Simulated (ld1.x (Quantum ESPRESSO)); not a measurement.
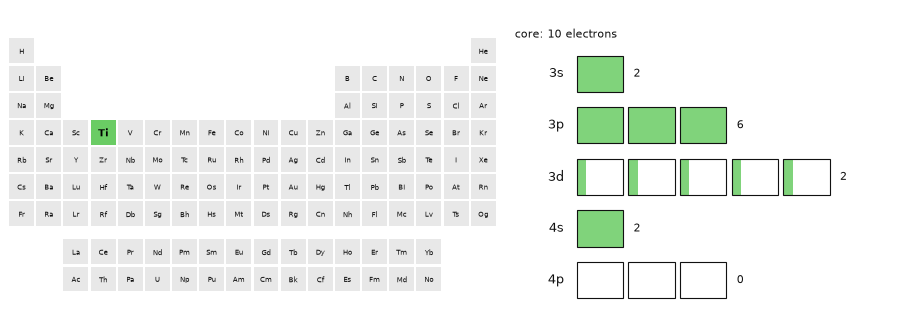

Fig. 1: Left, the place of titanium in the periodic table; right, the valence shells of the reference configuration: a box for each of the 2l + 1 orbitals, shaded by the share of the shell that is filled, with the electron count at the right.

# Pseudopotential generation: Ti (part 1 of 2)

- system: titanium (Ti, Z = 22), core [Ne], reference valence 3s2 3p6 3d2 4s2 4p0, valence charge 12.
- method: ultrasoft potential, PBEsol, scalar-relativistic, made with ld1.x (Quantum ESPRESSO) 7.5

**The input**
```
 &input
   title='Ti', zed=22., rel=1, dft='PBESOL', iswitch=3,
   config='[Ar] 3d2 4s2 4p0',
   nld=3, rlderiv=2.60, eminld=-7.0, emaxld=5.0, deld=0.02
 /
 &inputp
   pseudotype=3, tm=.true., lloc=-1, rcloc=1.20,
   nlcc=.true., new_core_ps=.true., rcore=1.54,
   which_augfun='PSQ', rmatch_augfun_nc=.true.,
   file_pseudopw='Ti.UPF', file_wfcaegen='ae.wfc', file_wfcncgen='nc.wfc', file_beta='beta', file_chi='chi', file_wfcusgen='us.wfc'
 /
6
3S  1  0   2.00   0.00  1.35  1.55  0.0
4S  2  0   2.00   0.00  1.35  1.55  0.0
3P  2  1   6.00   0.00  1.50  1.85  0.0
4P  3  1   0.00   0.00  1.50  1.85  0.0
3D  3  2   2.00   0.00  1.80  2.40  0.0
3D  3  2   0.00   0.05  1.80  2.40  0.0
 &test
   configts(1)='3s2 3p6 3d2 4s2 4p0'
 /
```

**Input of the test run**
```
 &input
   title='Ti', zed=22., rel=1, dft='PBESOL', iswitch=2,
   config='[Ar] 3d2 4s2 4p0'
 /
 &test
   file_pseudo='Ti.UPF', nconf=8,
   configts(1)='3s2 3p6 3d2 4s2 4p0',
   configts(2)='3s2 3p6 3d2 4s1 4p0',
   configts(3)='3s2 3p6 3d2 4s0 4p0',
   configts(4)='3s2 3p6 3d1 4s0 4p0',
   configts(5)='3s2 3p6 3d1 4s2 4p1',
   configts(6)='3s1 3p6 3d2 4s2 4p0',
   configts(7)='3s2 3p6 3d1 4s2 4p0',
   configts(8)='3s2 3p6 3d2 4s1.5 4p0'
 /
```

Hardware: 1 CPU thread, shared host.

Launched with:
```bash
ld1.x < Ti.in > Ti.out
```

**Log**
```
     Program LD1 v.7.5
     --------------------------- All-electron run ----------------------------

     Ti
     scalar relativistic calculation

     atomic number is 22.00
     dft =PBESOL   lsd =0 sic =0 latt =0  beta=0.20 tr2=1.0E-14
     Exchange-correlation= PBESOL
                           (   1   4  10   8   0   0   0)
     mesh =1177 r(mesh) = 100.37945 a.u. xmin = -7.00 dx = 0.01250
     1 Ry =  13.60569312 eV, c = 137.03599908

     n l     nl                  e(Ry)          e(Ha)          e(eV)
     1 0     1S 1( 2.00)      -357.4167      -178.7084     -4862.9022
     2 0     2S 1( 2.00)       -39.4122       -19.7061      -536.2307
     2 1     2P 1( 6.00)       -32.6277       -16.3138      -443.9218
     3 0     3S 1( 2.00)        -4.5900        -2.2950       -62.4508
     3 1     3P 1( 6.00)        -2.8499        -1.4250       -38.7750
     3 2     3D 1( 2.00)        -0.3142        -0.1571        -4.2753
     4 0     4S 1( 2.00)        -0.3291        -0.1645        -4.4770
     4 1     4P 1( 0.00)        -0.1065        -0.0533        -1.4490

     final scf error:  3.3E-15 reached in  26 iterations

     Etot =   -1705.199513 Ry,    -852.599756 Ha,  -23200.421283 eV

     Ekin =    1719.319360 Ry,     859.659680 Ha,   23392.531586 eV
     Encl =   -4056.060737 Ry,   -2028.030369 Ha,  -55185.517678 eV
     Eh   =     713.404990 Ry,     356.702495 Ha,    9706.369370 eV
     Exc  =     -81.863125 Ry,     -40.931563 Ha,   -1113.804561 eV

     normalization and overlap integrals

     s(1S/1S) =  1.000000  <r> =   0.0696  <r2> =    0.0065  r(max) =   0.0455
     s(2S/2S) =  1.000000  <r> =   0.3253  <r2> =    0.1251  r(max) =   0.2682
     s(2P/2P) =  1.000000  <r> =   0.2901  <r2> =    0.1038  r(max) =   0.2196
     s(3S/3S) =  1.000000  <r> =   1.0078  <r2> =    1.1724  r(max) =   0.8685
     s(3P/3P) =  1.000000  <r> =   1.0868  <r2> =    1.3935  r(max) =   0.9016
     s(3D/3D) =  1.000000  <r> =   1.6171  <r2> =    3.5694  r(max) =   0.9841
     s(4S/4S) =  1.000000  <r> =   3.5013  <r2> =   14.1310  r(max) =   2.9196
     s(4P/4P) =  1.000000  <r> =   4.8116  <r2> =   27.3258  r(max) =   3.7960

     ------------------------ End of All-electron run ------------------------

     --------------------- Generating US pseudopotential ---------------------

      Generating local potential from pseudized AE potential:
      Matching radius rcloc =   1.2000

      Local pseudo, rcloc= 1.202 Estimated cut-off energy=    17.00 Ry

      Computing core charge for nlcc:

       r > 1.54 : true rho core
      Core charge pseudized with two Bessel functions
      Integrated core pseudo-charge :   0.00
      Wfc-us  3S rcutus= 1.543  Estimated cut-off energy=    22.29 Ry
      Wfc-us  4S rcutus= 1.543  Estimated cut-off energy=    44.53 Ry
      Wfc-us  3P rcutus= 1.839  Estimated cut-off energy=    25.03 Ry
      Wfc-us  4P rcutus= 1.839  Estimated cut-off energy=    47.06 Ry
      Wfc-us  3D rcutus= 2.420  Estimated cut-off energy=    19.86 Ry
      Wfc-us  3D rcutus= 2.420  Estimated cut-off energy=    27.66 Ry

     Q pseudized with Bessel functions
     Expected ecutrho=     197.1008 due to l1=  0   l2=  2

     ------------------- End of pseudopotential generation -------------------

     --------------------------- All-electron run ----------------------------

     Ti
     scalar relativistic calculation

     atomic number is 22.00
     dft =PBESOL   lsd =0 sic =0 latt =0  beta=0.20 tr2=1.0E-14
     Exchange-correlation= PBESOL
                           (   1   4  10   8   0   0   0)
     mesh =1177 r(mesh) = 100.37945 a.u. xmin = -7.00 dx = 0.01250
     1 Ry =  13.60569312 eV, c = 137.03599908

     n l     nl                  e(Ry)          e(Ha)          e(eV)
     1 0     1S 1( 2.00)      -357.4167      -178.7084     -4862.9022
     2 0     2S 1( 2.00)       -39.4122       -19.7061      -536.2307
     2 1     2P 1( 6.00)       -32.6277       -16.3138      -443.9218
     3 0     3S 1( 2.00)        -4.5900        -2.2950       -62.4508
     3 1     3P 1( 6.00)        -2.8499        -1.4250       -38.7750
     3 2     3D 1( 2.00)        -0.3142        -0.1571        -4.2753
     4 0     4S 1( 2.00)        -0.3291        -0.1645        -4.4770
     4 1     4P 1( 0.00)        -0.1065        -0.0533        -1.4490

     final scf error:  3.3E-15 reached in  26 iterations

     Etot =   -1705.199513 Ry,    -852.599756 Ha,  -23200.421283 eV

     Ekin =    1719.319360 Ry,     859.659680 Ha,   23392.531586 eV
     Encl =   -4056.060737 Ry,   -2028.030369 Ha,  -55185.517678 eV
     Eh   =     713.404990 Ry,     356.702495 Ha,    9706.369370 eV
     Exc  =     -81.863125 Ry,     -40.931563 Ha,   -1113.804561 eV

     normalization and overlap integrals

     s(1S/1S) =  1.000000  <r> =   0.0696  <r2> =    0.0065  r(max) =   0.0455
     s(2S/2S) =  1.000000  <r> =   0.3253  <r2> =    0.1251  r(max) =   0.2682
     s(2P/2P) =  1.000000  <r> =   0.2901  <r2> =    0.1038  r(max) =   0.2196
     s(3S/3S) =  1.000000  <r> =   1.0078  <r2> =    1.1724  r(max) =   0.8685
     s(3P/3P) =  1.000000  <r> =   1.0868  <r2> =    1.3935  r(max) =   0.9016
     s(3D/3D) =  1.000000  <r> =   1.6171  <r2> =    3.5694  r(max) =   0.9841
     s(4S/4S) =  1.000000  <r> =   3.5013  <r2> =   14.1310  r(max) =   2.9196
     s(4P/4P) =  1.000000  <r> =   4.8116  <r2> =   27.3258  r(max) =   3.7960

     ------------------------ End of All-electron run ------------------------

     Computing logarithmic derivative in   2.59277
     Computing logarithmic derivative in   2.59277
     Computing the partial wave expansion
     R is outside the sphere for l=    0 j= 0.00
     R is outside the sphere for l=    0 j= 0.00
     R is outside the sphere for l=    1 j= 0.00
     R is outside the sphere for l=    1 j= 0.00
     R is outside the sphere for l=    2 j= 0.00
     R is outside the sphere for l=    2 j= 0.00

     ---------------------- Testing the pseudopotential ----------------------

     Ti
     scalar relativistic calculation

     atomic number is 22.00   valence charge is 12.00
     dft =PBESOL   lsd =0 sic =0 latt =0  beta=0.20 tr2=1.0E-14
     mesh =1177 r(mesh) = 100.37945 xmin = -7.00 dx = 0.01250

     n l     nl             e AE (Ry)        e PS (Ry)    De AE-PS (Ry)
     1 0     3S   1( 2.00)       -4.59005       -4.59001       -0.00003
     2 1     3P   1( 6.00)       -2.84991       -2.84988       -0.00003
     3 2     3D   1( 2.00)       -0.31423       -0.31421       -0.00002
     2 0     4S   1( 2.00)       -0.32905       -0.32904       -0.00001
     3 1     4P   1( 0.00)       -0.10650       -0.10650       -0.00000

     eps = 9.3E-15  iter = 41

     Etot =   -1705.199513 Ry,    -852.599756 Ha,  -23200.421283 eV
     Etotps =  -116.379866 Ry,     -58.189933 Ha,   -1583.428738 eV

     Ekin =      28.034607 Ry,      14.017303 Ha,     381.430253 eV
     Encl =    -253.056866 Ry,    -126.528433 Ha,   -3443.014058 eV
     Ehrt =      93.047967 Ry,      46.523983 Ha,    1265.982079 eV
     Ecxc =     -13.821155 Ry,      -6.910578 Ha,    -188.046399 eV
     (Ecc =      -0.001049 Ry,      -0.000525 Ha,      -0.014273 eV)
     Epseu=      29.415582 Ry,      14.707791 Ha,     400.219386 eV

     ---------------------- End of pseudopotential test ----------------------
```

**Output of the test run (extracts)**
```
     ---------------------- Testing the pseudopotential ----------------------

     Ti
     scalar relativistic calculation

     atomic number is 22.00   valence charge is 12.00
     dft =PBESOL   lsd =0 sic =0 latt =0  beta=0.20 tr2=1.0E-14
     mesh =1177 r(mesh) = 100.37945 xmin = -7.00 dx = 0.01250

     n l     nl             e AE (Ry)        e PS (Ry)    De AE-PS (Ry)
     1 0     3S   1( 2.00)       -4.59005       -4.59001       -0.00003
     2 1     3P   1( 6.00)       -2.84991       -2.84988       -0.00003
     3 2     3D   1( 2.00)       -0.31423       -0.31421       -0.00002
     2 0     4S   1( 2.00)       -0.32905       -0.32904       -0.00001
     3 1     4P   1( 0.00)       -0.10650       -0.10650       -0.00000

     eps = 7.5E-15  iter = 16

     Etot =   -1705.199513 Ry,    -852.599756 Ha,  -23200.421284 eV
     Etotps =  -116.379866 Ry,     -58.189933 Ha,   -1583.428743 eV

     Ekin =      28.034606 Ry,      14.017303 Ha,     381.430247 eV
     Encl =    -253.056866 Ry,    -126.528433 Ha,   -3443.014059 eV
     Ehrt =      93.047967 Ry,      46.523983 Ha,    1265.982080 eV
     Ecxc =     -13.821155 Ry,      -6.910578 Ha,    -188.046399 eV
     (Ecc =      -0.001049 Ry,      -0.000525 Ha,      -0.014273 eV)
     Epseu=      29.415582 Ry,      14.707791 Ha,     400.219388 eV

     ---------------------- End of pseudopotential test ----------------------

     ---------------------- Testing the pseudopotential ----------------------

     Ti
     scalar relativistic calculation

     atomic number is 22.00   valence charge is 12.00
     dft =PBESOL   lsd =0 sic =0 latt =0  beta=0.20 tr2=1.0E-14
     mesh =1177 r(mesh) = 100.37945 xmin = -7.00 dx = 0.01250

     n l     nl             e AE (Ry)        e PS (Ry)    De AE-PS (Ry)
     1 0     3S   1( 2.00)       -5.12616       -5.12713        0.00097
     2 1     3P   1( 6.00)       -3.38641       -3.38724        0.00083
     3 2     3D   1( 2.00)       -0.83681       -0.83761        0.00080
     2 0     4S   1( 1.00)       -0.76073       -0.76067       -0.00006
     3 1     4P   1( 0.00)       -0.48378       -0.48386        0.00008

     eps = 8.2E-15  iter = 28

     Etot =   -1704.658649 Ry,    -852.329325 Ha,  -23193.062458 eV
     Etotps =  -115.839001 Ry,     -57.919500 Ha,   -1576.069898 eV
     dEtot_ae =       0.540864 Ry
     dEtot_ps =       0.540865 Ry,   Delta E=      -0.000001 Ry

     Ekin =      27.202368 Ry,      13.601184 Ha,     370.107074 eV
     Encl =    -246.667837 Ry,    -123.333919 Ha,   -3356.086894 eV
     Ehrt =      86.958456 Ry,      43.479228 Ha,    1183.130072 eV
     Ecxc =     -13.509835 Ry,      -6.754918 Ha,    -183.810674 eV
     (Ecc =      -0.001049 Ry,      -0.000525 Ha,      -0.014273 eV)
     Epseu=      30.177847 Ry,      15.088923 Ha,     410.590525 eV

     ---------------------- End of pseudopotential test ----------------------

     ---------------------- Testing the pseudopotential ----------------------

     Ti
     scalar relativistic calculation

     atomic number is 22.00   valence charge is 12.00
     dft =PBESOL   lsd =0 sic =0 latt =0  beta=0.20 tr2=1.0E-14
     mesh =1177 r(mesh) = 100.37945 xmin = -7.00 dx = 0.01250

     n l     nl             e AE (Ry)        e PS (Ry)    De AE-PS (Ry)
     1 0     3S   1( 2.00)       -5.75687       -5.75857        0.00170
     2 1     3P   1( 6.00)       -4.01591       -4.01744        0.00153
     3 2     3D   1( 2.00)       -1.44228       -1.44405        0.00177
     2 0     4S   1( 0.00)       -1.22415       -1.22422        0.00007
     3 1     4P   1( 0.00)       -0.89555       -0.89642        0.00086

     eps = 7.5E-15  iter = 23

     Etot =   -1703.668568 Ry,    -851.834284 Ha,  -23179.591725 eV
     Etotps =  -114.848879 Ry,     -57.424439 Ha,   -1562.598598 eV
     dEtot_ae =       1.530944 Ry
     dEtot_ps =       1.530987 Ry,   Delta E=      -0.000043 Ry

     Ekin =      25.833812 Ry,      12.916906 Ha,     351.486912 eV
     Encl =    -239.161157 Ry,    -119.580579 Ha,   -3253.953311 eV
     Ehrt =      80.373431 Ry,      40.186716 Ha,    1093.536241 eV
     Ecxc =     -13.201568 Ry,      -6.600784 Ha,    -179.616478 eV
     (Ecc =      -0.001049 Ry,      -0.000525 Ha,      -0.014273 eV)
     Epseu=      31.306603 Ry,      15.653302 Ha,     425.948037 eV

     ---------------------- End of pseudopotential test ----------------------

     ---------------------- Testing the pseudopotential ----------------------

     Ti
     scalar relativistic calculation

     atomic number is 22.00   valence charge is 12.00
     dft =PBESOL   lsd =0 sic =0 latt =0  beta=0.20 tr2=1.0E-14
     mesh =1177 r(mesh) = 100.37945 xmin = -7.00 dx = 0.01250

     n l     nl             e AE (Ry)        e PS (Ry)    De AE-PS (Ry)
     1 0     3S   1( 2.00)       -6.97033       -6.94016       -0.03017  !
     2 1     3P   1( 6.00)       -5.20441       -5.17795       -0.02647  !
     3 2     3D   1( 1.00)       -2.54634       -2.52173       -0.02461  !
     2 0     4S   1( 0.00)       -1.92319       -1.92123       -0.00196
     3 1     4P   1( 0.00)       -1.51809       -1.52148        0.00339

     eps = 3.8E-15  iter = 34

     Etot =   -1701.691723 Ry,    -850.845862 Ha,  -23152.695376 eV
     Etotps =  -112.881087 Ry,     -56.440543 Ha,   -1535.825423 eV
     dEtot_ae =       3.507790 Ry
     dEtot_ps =       3.498779 Ry,   Delta E=       0.009010 Ry

     Ekin =      28.446002 Ry,      14.223001 Ha,     387.027574 eV
     Encl =    -224.240271 Ry,    -112.120135 Ha,   -3050.944310 eV
     Ehrt =      69.133580 Ry,      34.566790 Ha,     940.610269 eV
     Ecxc =     -12.197456 Ry,      -6.098728 Ha,    -165.954837 eV
     (Ecc =      -0.001049 Ry,      -0.000525 Ha,      -0.014273 eV)
     Epseu=      25.977058 Ry,      12.988529 Ha,     353.435880 eV

     ---------------------- End of pseudopotential test ----------------------
```

(Continued in part 2.) Outcome of the run: generated, but the overlap operator is not positive, so unusable.

Timing: the run behind this took 1.8 s (wall time) on one thread (processor not recorded).
